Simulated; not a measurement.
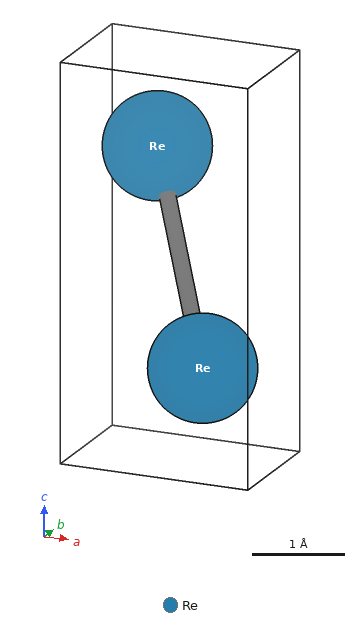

The structure (ball-and-stick view of the cell of the calculation, seen slightly off an axis). An atom can appear more than once, as a periodic image.

**Single-point calculation, with input and output: Re**

System: Re (P6₃/mmc, 2 atoms in the cell).
Method: DFT r2SCAN, scalar-relativistic, plane waves, PAW, no spin polarisation.

It belongs to a series of runs on one base structure; here: bands on a fine mesh, Fermi surface.

**Input file**
```yaml
crystal:
  lattice:
    - [2.7599992389, 0.0, 0.0]
    - [-1.3799996195, 2.3902294553, 0.0]
    - [0.0, 0.0, 4.4573987709]
  atoms:
    - { symbol: Re, position: [0.3333333333, 0.6666666667, 0.75] }
    - { symbol: Re, position: [0.6666666667, 0.3333333333, 0.25] }
basis:
  ecutwfc: 500
  ecutrho_ratio: 4
kpoints:
  mp_grid: { grid: [14, 14, 8] }
hamiltonian:
  xc: r2scan
scf:
  occupations: { method: gaussian, width: 0.05 }
output:
  forces: true
  stress: true
  eigenvalues: true
  eigenstates:
    nscf_kmesh: { grid: [24, 24, 14] }
    de_dk: true
    e_range: [-2.5, 2.5]
  write_density: true
  write_potential: true
  elf: true
  volumetric_format: npy
```

Launch command:
```bash
dft run input.yaml --threads 4 --pin off --max-ram 9216MiB --backend cpu --events-out ev --progress --plain --runs-dir out
```

**The program's output**
```
Engine: dft, aarch64-unknown-linux-gnu
Pseudopotentials: kind: paw
Pseudopotential: Re, paw, valence charge 15, recommended cutoff 500 eV (meta_gga), Re.paw
Functional definition: r2SCAN
  parameter k0 = 0.174
  parameter k1 = 0.065
  parameter a1 = 4.9479
  exchange = r2scan_x(k0 = k0, k1 = k1, a1 = a1)
  correlation = r2scan_c
Crystal: 2 atoms, lattice volume = 29.406 Å³
Basis set: ecut = 500 eV, 713 PW (Γ), exchange–correlation on 96×96×144 points (64 copies of the dense FFT grid, shifted against one another)
Bands: 19, of which v1, the nominal top of the filled ones, is band 15 counted from 1 (14 counted from 0)
Symmetry: 24 space group operations
Space group: P63/mmc (ITA 194), of the structure as read, at distance tolerance 3.1e-5 Å
k-points: 120 of 1568
Non-local potential: Re, projectors of the file, l = 0: 3, l = 1: 2, l = 2: 2, l = 3: 1
PAW form: soft (Blöchl's): semilocal exchange-correlation on the pseudo side does not see the compensation charge
PAW frozen core: Re, regenerated for the run's functional (the file was generated under x = pbe(κ = 0.804, μ = 0.2195149727645171), c = pbe(β = 0.06672455060314922))
PAW one-centre angular grid: Re, 590 points (default); XC on 160 Gauss nodes
Initial density: superposition of atomic densities (neutral atoms: chi_scale 0, normalization atom), corrected by the library's trained network
Initial wavefunctions: pseudopotential atomic-orbital guess
Functional: x = r2scan, c = r2scan; τ floored in thin density (d = 2e-4 eV/Å³)
SCF iter   1: F=—  HF=-21761.589956 eV  |F-HF|=—  |Δ(HF+E_count)|=         —  Δρ=9.61e-3  dr2=1.24e-2  dr2_τ=1.67e-1  ethr=1.77e-3  ⟨swp⟩=5.6  Hψ=10873  notcnv=0
preconditioner: auto → none  [metal: Δε(μ)=0.014 eV  Ē_g=6.387 eV  σ=0.050 eV  W_gap=0.16  n_scr=8 (ndim 8)  ℏωp=25.6 eV  f_vac=0.000  D(μ)=1.13/eV (n_scr^D=8)  sad-step TF]
SCF iter   2: F=—  HF=-21761.626949 eV  |F-HF|=—  |Δ(HF+E_count)|=   3.70e-2  Δρ=5.75e-3  dr2=4.02e-3  dr2_τ=5.40e-4  ethr=4.13e-5  ⟨swp⟩=2.0  Hψ=4540  notcnv=0  defer=20
SCF iter   3: F=—  HF=-21761.630796 eV  |F-HF|=—  |Δ(HF+E_count)|=   3.85e-3  Δρ=5.60e-4  dr2=5.89e-5  dr2_τ=1.99e-5  ethr=1.34e-5  ⟨swp⟩=3.0  Hψ=4509  notcnv=0  defer=20
SCF iter   4: F=—  HF=-21761.630827 eV  |F-HF|=—  |Δ(HF+E_count)|=   3.11e-5  Δρ=1.49e-4  dr2=1.83e-6  dr2_τ=1.33e-6  ethr=1.96e-7  ⟨swp⟩=2.0  Hψ=3781  notcnv=0  defer=20
SCF iter   5: F=—  HF=-21761.630827 eV  |F-HF|=—  |Δ(HF+E_count)|=   1.94e-7  Δρ=2.42e-5  dr2=1.16e-7  dr2_τ=3.79e-8  ethr=6.10e-9  ⟨swp⟩=2.2  Hψ=3236  notcnv=0  defer=20
SCF iter   6: F=—  HF=-21761.630827 eV  |F-HF|=—  |Δ(HF+E_count)|=   1.41e-8  Δρ=5.84e-6  dr2=3.10e-9  dr2_τ=1.65e-9  ethr=3.88e-10  ⟨swp⟩=2.6  Hψ=3921  notcnv=0  defer=20
SCF iter   7: F=—  HF=-21761.630827 eV  |F-HF|=—  |Δ(HF+E_count)|=   7.08e-9  Δρ=7.04e-7  dr2=6.86e-11  dr2_τ=3.56e-11  ethr=1.03e-11  ⟨swp⟩=2.3  Hψ=3913  notcnv=0  defer=20
SCF iter   8: F=-21761.630827 eV  HF=-21761.630827 eV  |F-HF|=7.28e-12  |Δ(HF+E_count)|=  1.78e-10  Δρ=1.44e-7  dr2=2.56e-12  dr2_τ=4.61e-13  ethr=1.00e-12  ⟨swp⟩=6.5  Hψ=10264  notcnv=0
SCF 1 converged in 8 iterations: F = -21761.630827 eV  dr2 = 2.56e-12
  greatest PAW one-centre occupation: 1.000 electrons in one spin orbital (limit 2), on the Re atom at site 1 (counted from 0), in its partial waves of l = 0
```

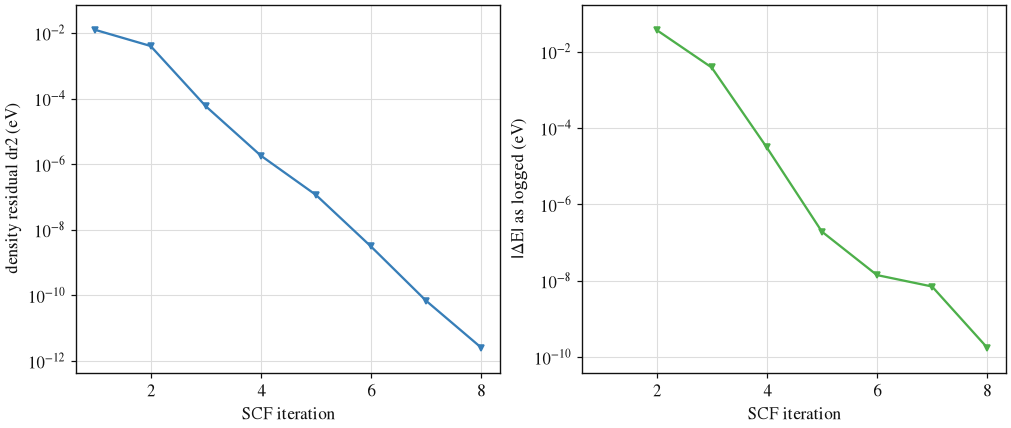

Convergence of the self-consistent field: density residual dr2 and size of the energy change against the SCF iteration. The residual falls at every step.

```
NSCF: frozen V_eff on 488 k-points
SCF converged after 8 iterations
Free energy (F): -21761.630827 eV
Harris-Foulkes:  -21761.630827 eV  (|F-HF|=7.28e-12)
Internal energy: -21761.629380 eV  (E = F + TS)
E sigma→0 (E₀):  -21761.630103 eV
Entropy (-TS):   -0.001447 eV (-0.724 meV/atom)
Fermi energy:    23.782674 eV
--- Per-component energies (eV) ---
  E_band       = -173.927159
  E_kinetic    = 1083.850942
  E_local      = -1516.004263  (includes V_loc(G=0)·N_el)
  E_nonlocal   = 98.579494
  E_hartree    = 544.835035
  E_xc         = -774.064842
  E_vxc        = -681.725448  (∫ρ·V_xc dr)
  E_paw        = -17378.319863  (= ΣΔE_a)
  E_vpaw       = -283.878738  (= ΣTr[D̂ρ^β])
  E_aug_tail   = -0.000068  (compensation charges beyond the density's cutoff)
  E_vtau       = 35.580848  (kinetic-family band-sum trace: ∫τ·v_τ [+ j·A + Jᵃ·Aᵃ] dr)
  E_ewald      = -3819.564074
  E_core_change = -0.941741  (= ΣΔE_core)
  E_smearing   = -0.001447  (= −TS)
  E_closure    = -0.000000  (closes the sum)
  Σ components = -21761.630827   (vs F -21761.630827, Δ=0.00e0)
--- Forces (eV/Å), atoms counted from 1 ---
  atom   1  Re     0.00000000    -0.00000000     0.00000000
  atom   2  Re    -0.00000000     0.00000000    -0.00000000
  max |Σ_I F_I| component: 4.63e-18 eV/Å
--- Stress (GPa, compression-positive) ---
       -0.675119      -0.000000       0.000000
       -0.000000      -0.675119      -0.000000
        0.000000      -0.000000       0.956319
  P = ⅓ Tr σ = -0.1313 GPa (-1.313 kbar)
--- Band table (eV; the first three rows and the last of 120) ---
  k-point 0: bands = ["-57.9171", "-57.7783", "-19.8541", "-18.7155", "-18.7155", "-18.5286", "-18.5286", "-18.5100", "13.4658", "16.8777", "22.1841", "22.2031", "22.2031", "23.0699", "23.0699", "24.0447", "24.0447", "24.3378", "27.3608"]
  k-point 1: bands = ["-57.9118", "-57.7837", "-19.8062", "-18.7085", "-18.7085", "-18.5649", "-18.5358", "-18.5358", "13.6629", "16.8878", "22.0655", "22.1097", "22.1097", "22.9487", "22.9487", "23.8085", "24.3168", "24.3168", "27.3809"]
  k-point 2: bands = ["-57.8969", "-57.7988", "-19.6687", "-18.7194", "-18.6884", "-18.6884", "-18.5562", "-18.5562", "14.2247", "16.8561", "21.7621", "21.9724", "21.9724", "22.6553", "22.6553", "22.6840", "24.9648", "24.9648", "27.3419"]
  k-point 119: bands = ["-57.7541", "-57.7541", "-19.5941", "-19.5941", "-19.2732", "-19.2732", "-18.7518", "-18.7518", "18.8976", "18.8976", "20.0344", "20.0344", "21.5055", "21.5055", "23.9353", "23.9353", "27.4002", "27.4002", "33.3261"]
--- Fermi surface from the table of eigenstates, both spin states counted (twice the sheets' area in a run without spin) ---
  How far the three rows differ hints at the mesh's error and does not bound it.
  reading                E - E_F (eV)   area (Å⁻²)  resistivity times mean free path along x, y, z (Ω·m²), under one mean free path over the surface
  by tetrahedra                0.0201       48.746  7.5127e-16  7.5127e-16  4.7140e-16
  by the states' slopes  not read: the table lacks a row of a band that the level cuts (widen output.eigenstates.e_range, raise output.eigenstates.top_band)
  on every second point        0.0059       38.414  8.2428e-16  8.2428e-16  7.4447e-16
```

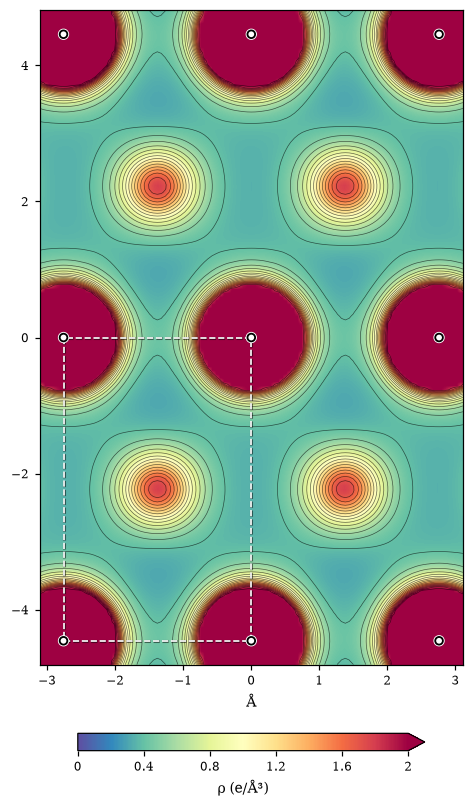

Valence charge density (pseudo) on the (100) plane of the conventional cell. Circles mark the nuclei in the plane (Re). Re–Re (2.76 Å): ρ is about 0.42 e/Å³ halfway. Away from the nuclei the density in this plane falls to 0.32 e/Å³ at its lowest. In a PAW calculation such maps are meaningful between the atoms, not at the nuclei.

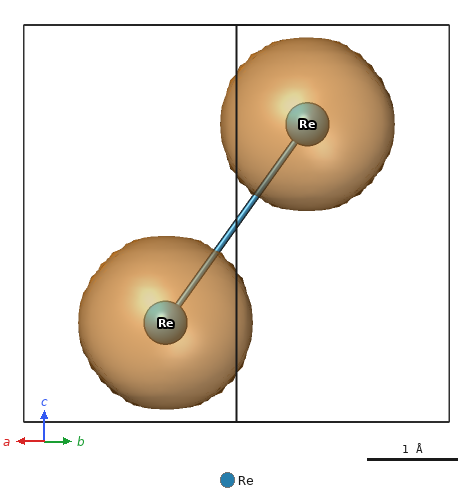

Isosurface of the valence electron density at 0.8 e/Å³ (orange), seen along [110]. Sticks mark near contacts. The outline is the cell set on symmetry axes. At this value the density breaks into separate islands; it holds about 70 % of the electrons treated as valence (semicore included). It is pinched off along the Re–Re (2.74 Å) contacts. On the grid the lowest density along these lines, outside the cores, is 0.44 e/Å³ (Re–Re, 2.74 Å).

**Results in brief**

| quantity | value |
| --- | --- |
| outcome | converged |
| space group (tolerance 0.01 Å) | P6₃/mmc (194) |
| electrons treated | 30 |
| free energy | −21761.6308 eV |
| Fermi energy | 23.783 eV |
| gap on the k-point mesh | none (metallic) |
| pressure | −0.13 GPa |
| largest force (length of the vector) | under 0.001 eV/Å |
| hardware | 4 threads of Arm Neoverse V1, 112 GiB of memory available, shared host |
| wall time | 7.8 s (CPU time 30 s) |
| peak memory | 0.5 GiB |

**Remarks**

Spin–orbit coupling is left out, which matters for Re.
